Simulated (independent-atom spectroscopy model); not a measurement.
# AlAs: spectra and optical constants from atomic data

Ahead of a measurement on AlAs, estimate its thin-foil X-ray spectrum, its fluorescence spectrum, its X-ray refractive index and its electron mean free paths.

Method: independent atoms, textbook formulas over atomic cross sections; no chemical shifts or fine structure; level and line energies, yields and scattering factors come from tables; computed with independent-atom spectroscopy model, version 2.

**1. What is given**

* formula: AlAs
* density: 3.76 g/cm³ (nominal)
* molar mass: 101.90 g/mol
* atoms per volume: 44.4 per nm³

```tsv
element	atoms (%)	mass (%)
Al	50.0	26.5
As	50.0	73.5
```

**2. X-ray lines from a thin foil**

Model: thin-foil X-ray emission: photons = atoms x relativistic binary-encounter-Bethe cross section (averaged denominator) with Coster-Kronig feeding x tabulated yield and branching; no absorption or detector response; main K, L (from Ca) and M (from Gd) lines over 0.5 percent, close pairs merged.

Settings:

```json
{
  "elements": ["Al", "As"],
  "counts": [1, 1],
  "density": 3.76,
  "beam_energy": 120.0,
  "range_end": 20
}
```

Units: density in g/cm³, beam_energy in keV, range_end in keV.

Result record (digits trimmed):

```text
{
  "status": "converged",
  "line_element": ["As", "As", "As", "As", "As", "Al", "Al", "As", "As"],
  "line_name": ["Ll", "Ln", "La1+2", "Lb1", "Lb3+4", "Ka1+2", "Kb1+3", "Ka1+2", "Kb1+3"],
  "line_energy [keV]": [1.1196, 1.1551, 1.2819, 1.3174, 1.3839, 1.4867, 1.5541, 10.532, 11.724],
  "line_intensity [% of strongest]": [4.6504, 1.7584, 100.0, 42.251, 5.8841, 82.673, 1.0923, 72.776, 10.649]
}
```

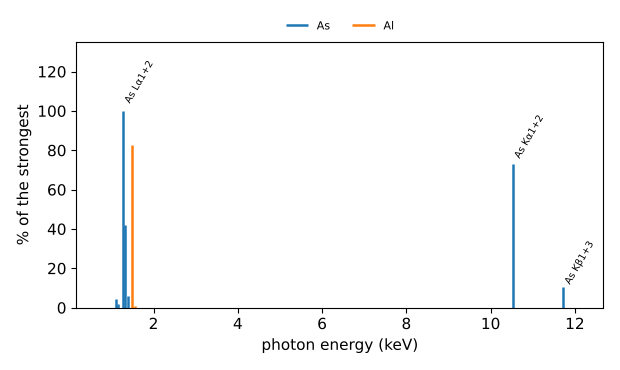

Stick spectrum (EDX); heights are relative areas.

**3. XRF spectrum**

Model: primary fluorescence of a thick sample under monochromatic X-rays (Sherman equation, cascade cross sections of xraylib); no secondary enhancement or detector response; lines over 1 keV and 0.3 percent, close pairs merged; depth is the 1/e depth of the way in and out.

Settings:

```json
{
  "elements": ["Al", "As"],
  "counts": [1, 1],
  "density": 3.76,
  "photon_energy": 20.216,
  "incidence_angle": 60,
  "take_off_angle": 40
}
```

Units: density in g/cm³, photon_energy in keV, incidence_angle in degrees, take_off_angle in degrees.

Result record (digits trimmed):

```text
{
  "status": "converged",
  "line_element": ["As", "As", "As"],
  "line_name": ["Ka1+2", "Kb1+3", "Kb2"],
  "line_energy [keV]": [10.532, 11.724, 11.864],
  "line_intensity [% of strongest]": [100.0, 17.117, 0.64341],
  "line_depth [um]": [29.958, 35.044, 35.608]
}
```

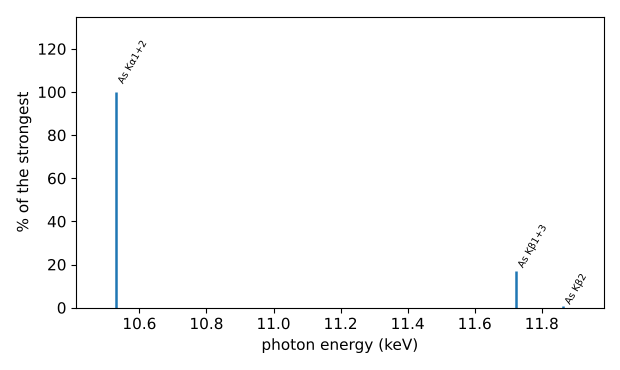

Stick spectrum (XRF), without widths or background.

**4. δ and β against photon energy**

Model: refractive index n = 1 - delta + i beta from Henke atomic scattering factors, independent atoms (rough under about 100 eV); 1/e length of the intensity, critical angle sqrt(2 delta) where beta is under 0.3 delta.

Settings:

```json
{
  "elements": ["Al", "As"],
  "counts": [1, 1],
  "density": 3.76,
  "photon_energy": [91.84, 676.8, 780.0, 1740.0, 2293.2, 3590.0, 4510.8, 6930.3, 8047.8, 14900.0, 20400.0]
}
```

Units: density in g/cm³, photon_energy in eV.

Result record (digits trimmed):

```text
{
  "status": "converged",
  "delta": [0.0048123, 0.0012224, 0.00091358, 0.00020192, 0.00013154, 5.5342e-05, 3.4901e-05, 1.4545e-05, 1.0708e-05, 3.1518e-06, 1.705e-06],
  "beta": [0.023985, 0.00025461, 0.00016051, 8.4881e-05, 3.2331e-05, 6.3104e-06, 2.6991e-06, 5.3692e-07, 3.0463e-07, 1.9287e-07, 6.0139e-08],
  "attenuation_length [um]": [0.044791, 0.57255, 0.78808, 0.66803, 1.3308, 4.3551, 8.1038, 26.515, 40.245, 34.332, 80.421],
  "critical_angle [deg]": ["-", 2.833, 2.4491, "-", 0.92931, 0.60279, 0.4787, 0.30903, 0.26515, 0.14385, 0.1058],
  "electron_density [1/A^3]": 1.0223
}
```

The same by photon energy:

```tsv
energy (eV)	λ (nm)	δ	β	β/δ	1/e length (μm)
91.840	13.50	0.00481	0.0240	5.0	0.0448
676.80	1.832	0.00122	2.55e-04	0.21	0.573
780.00	1.590	9.14e-04	1.61e-04	0.18	0.788
1740.0	0.7126	2.02e-04	8.49e-05	0.42	0.668
2293.2	0.5407	1.32e-04	3.23e-05	0.25	1.33
3590.0	0.3454	5.53e-05	6.31e-06	0.11	4.36
4510.8	0.2749	3.49e-05	2.70e-06	0.077	8.10
6930.3	0.1789	1.45e-05	5.37e-07	0.037	26.5
8047.8	0.1541	1.07e-05	3.05e-07	0.028	40.2
14900	0.08321	3.15e-06	1.93e-07	0.061	34.3
20400	0.06078	1.71e-06	6.01e-08	0.035	80.4
```

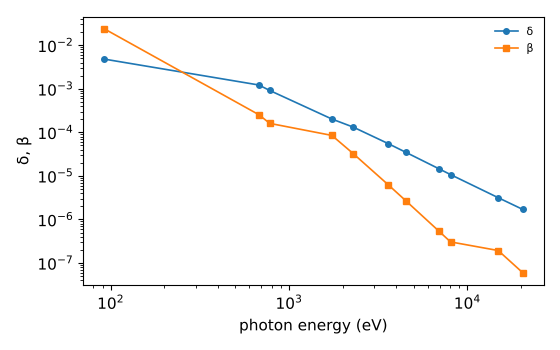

δ and β at the energies asked; the lines only join the points, and edges between them don't show.

**5. How far electrons travel**

Model: electron mean free paths: inelastic by TPP-2M with the stated gap parameter, elastic and transport from Dirac partial-wave cross sections of free atoms, attenuation length as the inelastic path times 1 - 0.738 albedo.

Settings:

```json
{
  "elements": ["Al", "As"],
  "counts": [1, 1],
  "density": 3.76,
  "electron_energy": [100.0, 250.0, 591.0, 2000.0, 3000.0, 5000.0, 8000.0, 10000.0],
  "valence_electrons": 8,
  "tpp_gap_parameter": 2.2
}
```

Units: density in g/cm³, electron_energy in eV, tpp_gap_parameter in eV.

Result record (digits trimmed):

```text
{
  "status": "converged",
  "inelastic [nm]": [0.53874, 0.87018, 1.5696, 4.0311, 5.6069, 8.5649, 12.731, 15.395],
  "elastic [nm]": [0.43138, 0.65162, 1.0478, 2.2543, 2.9631, 4.2464, 6.0257, 7.1098],
  "transport [nm]": [1.1915, 2.0629, 4.8185, 23.829, 43.27, 94.658, 200.53, 286.3],
  "albedo": [0.31136, 0.29668, 0.24571, 0.14469, 0.11471, 0.082975, 0.059695, 0.051029],
  "attenuation_length [nm]": [0.41495, 0.67965, 1.285, 3.6006, 5.1322, 8.0405, 12.17, 14.815],
  "plasmon_energy [eV]": 15.648
}
```

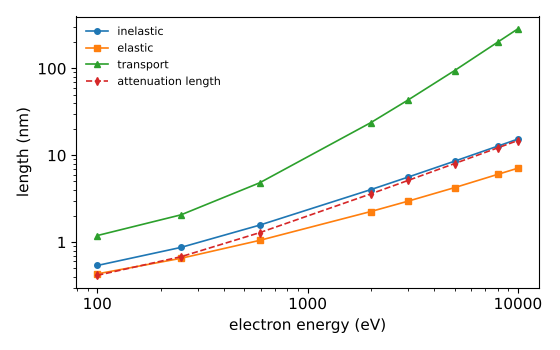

Mean free paths and the attenuation length against electron energy.

**6. X-ray fluorescence of a thick sample**

Model: primary fluorescence of a thick sample under monochromatic X-rays (Sherman equation, cascade cross sections of xraylib); no secondary enhancement or detector response; lines over 1 keV and 0.3 percent, close pairs merged; depth is the 1/e depth of the way in and out.

Settings:

```json
{
  "elements": ["Al", "As"],
  "counts": [1, 1],
  "density": 3.76,
  "photon_energy": 17.479,
  "incidence_angle": 30,
  "take_off_angle": 60
}
```

Units: density in g/cm³, photon_energy in keV, incidence_angle in degrees, take_off_angle in degrees.

Result record (digits trimmed):

```text
{
  "status": "converged",
  "line_element": ["As", "As", "As"],
  "line_name": ["Ka1+2", "Kb1+3", "Kb2"],
  "line_energy [keV]": [10.532, 11.724, 11.864],
  "line_intensity [% of strongest]": [100.0, 15.735, 0.58622],
  "line_depth [um]": [19.483, 20.951, 21.099]
}
```

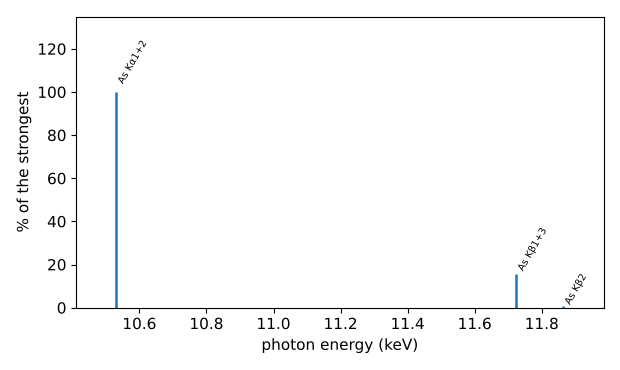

Stick spectrum (XRF); heights are relative areas.

**7. δ and β against photon energy**

Model: refractive index n = 1 - delta + i beta from Henke atomic scattering factors, independent atoms (rough under about 100 eV); 1/e length of the intensity, critical angle sqrt(2 delta) where beta is under 0.3 delta.

Settings:

```json
{
  "elements": ["Al", "As"],
  "counts": [1, 1],
  "density": 3.76,
  "photon_energy": [64.8, 91.84, 423.0, 628.0, 676.8, 1400.0, 1740.0, 2293.2, 8047.8, 12398.4, 17479.3]
}
```

Units: density in g/cm³, photon_energy in eV.

Result record (digits trimmed):

```text
{
  "status": "converged",
  "delta": [0.010222, 0.0048123, 0.0030004, 0.0014213, 0.0012224, 0.00023463, 0.00020192, 0.00013154, 1.0708e-05, 4.3591e-06, 2.3137e-06],
  "beta": [0.013395, 0.023985, 0.0011372, 0.00032736, 0.00025461, 0.0001234, 8.4881e-05, 3.2331e-05, 3.0463e-07, 3.734e-07, 1.0718e-07],
  "attenuation_length [um]": [0.11367, 0.044791, 0.2051, 0.47993, 0.57255, 0.57109, 0.66803, 1.3308, 40.245, 21.311, 52.665],
  "critical_angle [deg]": ["-", "-", "-", 3.0547, 2.833, "-", "-", 0.92931, 0.26515, 0.16917, 0.12325],
  "electron_density [1/A^3]": 1.0223
}
```

As a table, with the wavelength and the ratio β/δ:

```tsv
energy (eV)	λ (nm)	δ	β	β/δ	1/e length (μm)
64.800	19.13	0.0102	0.0134	1.3	0.114
91.840	13.50	0.00481	0.0240	5.0	0.0448
423.00	2.931	0.00300	0.00114	0.38	0.205
628.00	1.974	0.00142	3.27e-04	0.23	0.480
676.80	1.832	0.00122	2.55e-04	0.21	0.573
1400.0	0.8856	2.35e-04	1.23e-04	0.53	0.571
1740.0	0.7126	2.02e-04	8.49e-05	0.42	0.668
2293.2	0.5407	1.32e-04	3.23e-05	0.25	1.33
8047.8	0.1541	1.07e-05	3.05e-07	0.028	40.2
12398	0.1000	4.36e-06	3.73e-07	0.086	21.3
17479	0.07093	2.31e-06	1.07e-07	0.046	52.7
```

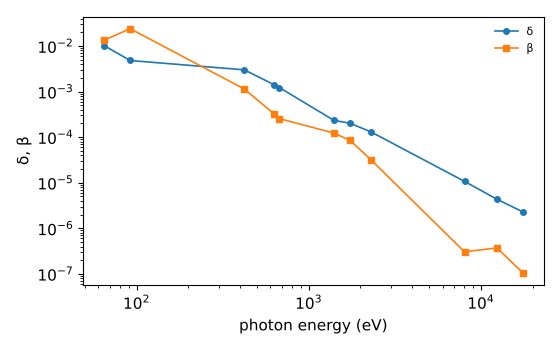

δ and β at the energies asked; the lines only join the points, and edges between them don't show.

**8. Outcome**

```
                    quantity                value
    strongest thin-foil line  As Lα1+2, 1.282 keV
 strongest fluorescence line  As Kα1+2, 10.53 keV
          depth of that line              30.0 μm
            δ, β at 20400 eV   1.71e-06, 6.01e-08
      1/e length at 20400 eV              80.4 μm
        critical angle there               0.106°
  inelastic path at 591.0 eV              1.57 nm
    attenuation length there              1.28 nm
free-electron plasmon energy              15.6 eV
 strongest fluorescence line  As Kα1+2, 10.53 keV
          depth of that line              19.5 μm
            δ, β at 17479 eV   2.31e-06, 1.07e-07
      1/e length at 17479 eV              52.7 μm
        critical angle there               0.123°
```

What this shows: The strongest feature of the thin-foil spectrum is As Lα1+2 at 1.282 keV. With 50 % of the atoms, As carries 74 % of the listed signal. Al Kα1+2 follows closely at 83 %. As Lβ3+4 and Al Kα1+2 lie only 100 eV apart and may overlap. The strongest feature of the fluorescence is As Kα1+2 at 10.53 keV. With 50 % of the atoms, As carries 100 % of the listed signal. Al shows nothing within the model's range and threshold. The 1/e length at 20400 eV is 1800 times that at 91.84 eV. At 591.0 eV, 95 % of a signal at normal exit comes from the top 3.9 nm (three attenuation lengths). Above that the inelastic path grows about as energy to the power 0.81. In the fluorescence the strongest is As Kα1+2 at 10.53 keV; As gives 100 % of the summed signal with 50 % of the atoms. The 1/e length at 17479 eV is 460 times that at 64.80 eV. Independent atoms give no chemical shifts, near-edge structure or detector effects.
